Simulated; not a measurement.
# Hf/SiC/TaN, plane by plane

A film of SiC between Hf and TaN, with empty space beyond the electrodes. The atoms were relaxed with PBE.

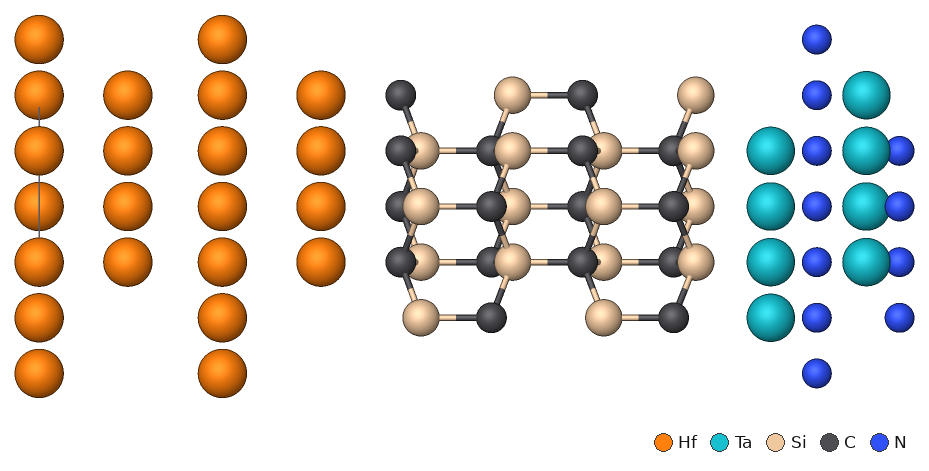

SiC has the wurtzite structure here. Left to right the picture shows four planes of Hf, eight planes that each hold Si or C, and four planes of TaN. From its first to its last plane the SiC film measures 8.19 Å. Next to it the electrodes' nearest planes stand 2.22 Å away on the left and 2.08 Å on the right. To share one net in the plane, the materials are stretched (+) or compressed (−) along the interface: Hf by −3.4 % and TaN by −1.1 %.

```
plane  atoms  distance to the next (Å)
    1   1 Hf                      2.46
    2   1 Hf                      2.62
    3   1 Hf                      2.74
    4   1 Hf                      2.22
    5    1 C                      0.56
    6   1 Si                      1.95
    7    1 C                      0.59
    8   1 Si                      1.94
    9    1 C                      0.59
   10   1 Si                      1.94
   11    1 C                      0.62
   12   1 Si                      2.08
   13   1 Ta                      1.28
   14    1 N                      1.38
   15   1 Ta                      0.92
   16    1 N
```

Cost of the run (relaxation of atoms, PBE, Hf2TaSi2C2N, 16 atoms, k-mesh 8×8×1, cutoff 420 eV): 23 s of wall time on 4 threads of Intel Xeon 6975P-C (Granite Rapids), shared host.
